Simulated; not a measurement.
# CH5AlSeSi: harmonic frequencies at the relaxed geometry, by script

At which frequencies does CH5AlSeSi vibrate? A script is to give harmonic frequencies at the relaxed geometry; the system is CH5AlSeSi. SMILES: [AlH2][SiH]1C[Se]1.

All numbers are computed with an electronic-structure code, driven from Python. Level of theory: PBE0/def2-SVP.

## Step 1: The system

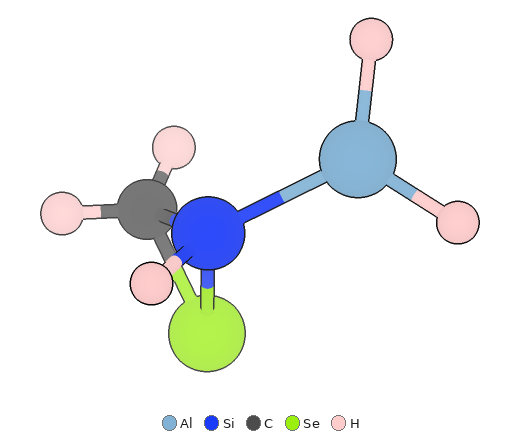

The starting structure, viewed from a chosen angle; aluminium light blue, silicon blue, carbon dark grey, selenium green, hydrogen pink.

The script holds or builds the structure itself.

## Step 2: Script

Input file ch5alsesi_freq.py:

```python
import itertools
import warnings

import dft as az
from ase.data import atomic_numbers, covalent_radii
import numpy as np

warnings.simplefilter("ignore", az.DeckWarning)

ch5alsesi = (
    az.Crystal.molecule()
    .atom("Al", [-0.8467, 1.4936, -0.8766])
    .atom("Si", [0.7592, -0.0174, -0.2496])
    .atom("C", [0.2783, -1.1467, 1.0948])
    .atom("Se", [-0.0057, -2.172, -0.4754])
    .atom("H", [-1.4135, 1.5656, -2.4153])
    .atom("H", [-1.5062, 2.5583, 0.1915])
    .atom("H", [2.1946, 0.0071, -0.6783])
    .atom("H", [-0.555, -0.8229, 1.6653])
    .atom("H", [1.1834, -1.512, 1.7265])
)

job = ch5alsesi.calculation().basis(gaussian="def2-SVP").functional("PBE0")
symbols = [site.symbol for site in ch5alsesi.cartesian_sites]
start = np.array([site.position_ang for site in ch5alsesi.cartesian_sites], dtype=float)
data = job.relax(force_tolerance=0.003).run(threads=1).report
end = np.array(data["positions_ang"])

radius = [covalent_radii[atomic_numbers[s]] for s in symbols]
span = lambda where, i, j: np.linalg.norm(where[i] - where[j])
bonded = [(i, j) for i, j in itertools.combinations(range(len(symbols)), 2) if min(span(start, i, j), span(end, i, j)) < 1.2 * (radius[i] + radius[j])]
print("pair        before    after (A)")
for i, j in bonded:
    print(f"{symbols[i]}{i}-{symbols[j]}{j}".ljust(10), f"{span(start, i, j):8.4f} {span(end, i, j):8.4f}")

minimum = az.Crystal.molecule()
for symbol, place in zip(symbols, end):
    minimum = minimum.atom(symbol, place.tolist())
vibrating = (
    minimum.calculation()
    .basis(gaussian="def2-SVP")
    .functional("PBE0")
    .phonons(temperatures=(298.15, 498.15, 100))
)
vib = vibrating.run(threads=1).report["vibrations"]
sums = vib["harmonic_sums"]
modes = [m["omega_inv_cm"] for m in sums["modes_at_gamma"] if m["rigid_motion"] == "no"]
print("frequencies (1/cm):", " ".join(f"{w:.0f}" for w in modes))
print("imaginary modes:", sum(w < 0 for w in modes), " zero-point energy:", round(sums["zero_point_energy_ev"], 4), "eV")
print("T (K)   F_vib (eV)   S_vib (meV/K)   C_vib (meV/K)")
for row in zip(sums["temperatures_k"], sums["vibrational_free_energy_ev"], vib["entropy_ev_per_k"], vib["heat_capacity_ev_per_k"]):
    print(f"{row[0]:6.1f} {row[1]:11.4f} {1000 * row[2]:13.4f} {1000 * row[3]:15.4f}")
```

## Step 3: Running it

Run with:

```bash
> python ch5alsesi_freq.py
```

Output:

```text
pair        before    after (A)
Al0-Si1      2.2924   2.4457
Al0-Se3      3.7822   2.5416
Al0-H4       1.6414   1.5867
Al0-H5       1.6460   1.5896
Si1-C2       1.8204   1.8825
Si1-Se3      2.2975   2.4091
Si1-H6       1.4983   1.5002
C2-Se3       1.8967   1.9922
C2-H7        1.0605   1.0960
C2-H8        1.1626   1.0968
frequencies (1/cm): 155 204 304 381 396 432 507 533 567 658 722 745 838 940 1001 1390 1923 1944 2196 3135 3237
imaginary modes: 0  zero-point energy: 1.3767 eV
T (K)   F_vib (eV)   S_vib (meV/K)   C_vib (meV/K)
 298.1      1.3197        0.5211          0.7505
 398.1      1.2553        0.7659          0.9407
 498.1      1.1672        0.9923          1.0785
```

Wall time 8.5 min (1 thread of Arm Neoverse N1, shared host); peak memory 0.33 GiB.

## Step 4: What each run gave

One row for each of the 2 runs:

```csv
run,kind of run,energy from run 2 (eV),SCF cycles in all,CPU time (s)
1,relaxation,0.0000,120,160
2,phonons,0.0000,315,350
```

## Step 5: Path of the relaxation of run 1

The steps of the relaxation:

| step | E - E(step 1) (eV) | largest force component (eV/Å) |
| --- | --- | --- |
| 1 | 0.0000 | 3.1747 |
| 2 | -0.4204 | 0.9744 |
| 3 | -0.4679 | 0.1845 |
| 4 | -0.4871 | 0.1040 |
| 5 | -0.5360 | 0.2752 |
| 6 | -0.6112 | 0.3471 |
| 7 | -0.7407 | 0.3527 |
| 8 | -0.9069 | 0.4220 |
| 9 | -0.9667 | 0.9255 |
| 10 | -0.9812 | 0.5417 |
| 11 | -1.0196 | 0.1741 |
| 12 | -1.0266 | 0.0976 |
| 13 | -1.0285 | 0.0284 |
| 14 | -1.0286 | 0.0169 |
| 15 | -1.0287 | 0.0018 |

Step 1 is the start.

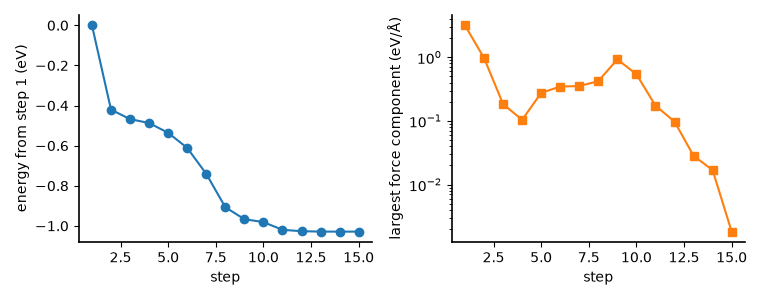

Energy and largest force along the relaxation.

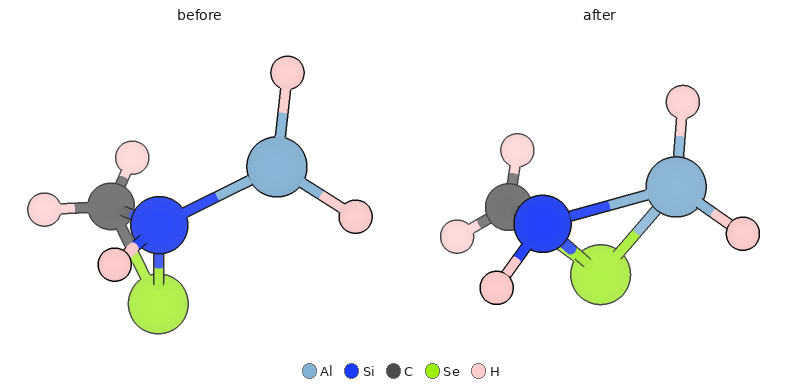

Before and after, at one scale.

Before: Bond lengths: Al1–Si2 2.292 Å, Si2–C3 1.820 Å, Si2–Se4 2.297 Å, C3–Se4 1.897 Å, Al1–H5 1.641 Å, Al1–H6 1.646 Å, Si2–H7 1.498 Å, C3–H8 1.061 Å, C3–H9 1.163 Å. Angles (14 of 16 angles, heavy atoms first): Al1–Si2–C3 115.2°, Al1–Si2–Se4 111.0°, C3–Si2–Se4 53.3°, Si2–C3–Se4 76.3°, Si2–Se4–C3 50.3°, Al1–Si2–H7 125.6°, C3–Si2–H7 118.3°, Se4–Si2–H7 107.8°, Si2–Al1–H5 121.8°, Si2–Al1–H6 122.0°, Si2–C3–H8 114.5°, Si2–C3–H9 113.0°, Se4–C3–H8 119.5°, Se4–C3–H9 113.4°.

After: Bond lengths: Al1–Si2 2.446 Å, Si2–C3 1.882 Å, Al1–Se4 2.542 Å, Si2–Se4 2.409 Å, C3–Se4 1.992 Å, Al1–H5 1.587 Å, Al1–H6 1.590 Å, Si2–H7 1.500 Å, C3–H8 1.096 Å, C3–H9 1.097 Å. Angles (14 of 21 angles, heavy atoms first): Al1–Si2–C3 94.8°, Al1–Si2–Se4 63.1°, C3–Si2–Se4 53.6°, Si2–Al1–Se4 57.7°, Si2–C3–Se4 76.8°, Al1–Se4–Si2 59.1°, Al1–Se4–C3 89.3°, Si2–Se4–C3 49.5°, Al1–Si2–H7 140.6°, C3–Si2–H7 109.6°, Se4–Si2–H7 107.1°, Si2–Al1–H5 118.4°, Si2–Al1–H6 112.3°, Se4–Al1–H5 110.3°.

## Step 6: Vibrations

Frequencies (cm⁻¹; negative: imaginary): 155, 204, 304, 381, 396, 432, 507, 533, 567, 658, 722, 745, 838, 940, 1001, 1390, 1923, 1944, 2196, 3135, 3237.

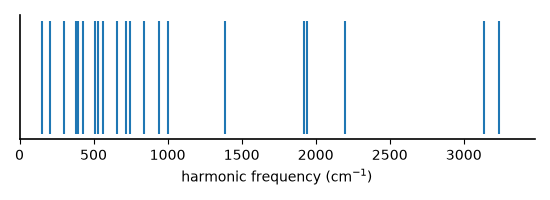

The harmonic frequencies as lines of equal height (no intensities).

## Step 7: Summary of results

| quantity | value |
| --- | --- |
| runs compared | 2 |
| moves of the relaxation of run 1 | 14 |
| energy gained in run 1 | 1.029 eV |
| last largest force component of run 1 | 0.0018 eV/Å |
| highest frequency | 3237 cm⁻¹ |
| imaginary modes | 0 |
| zero-point energy | 1.377 eV |

**Reading.** Run 1: The relaxation took 14 moves; the largest shift is 1.040 Å, of atom 4 (Se). So large a move can change the bonding: the results belong to the relaxed structure. All frequencies are real, so the geometry is a minimum. Harmonic values run a few per cent above measured fundamentals as a rule. The frequencies are harmonic and unscaled, in a modest basis.
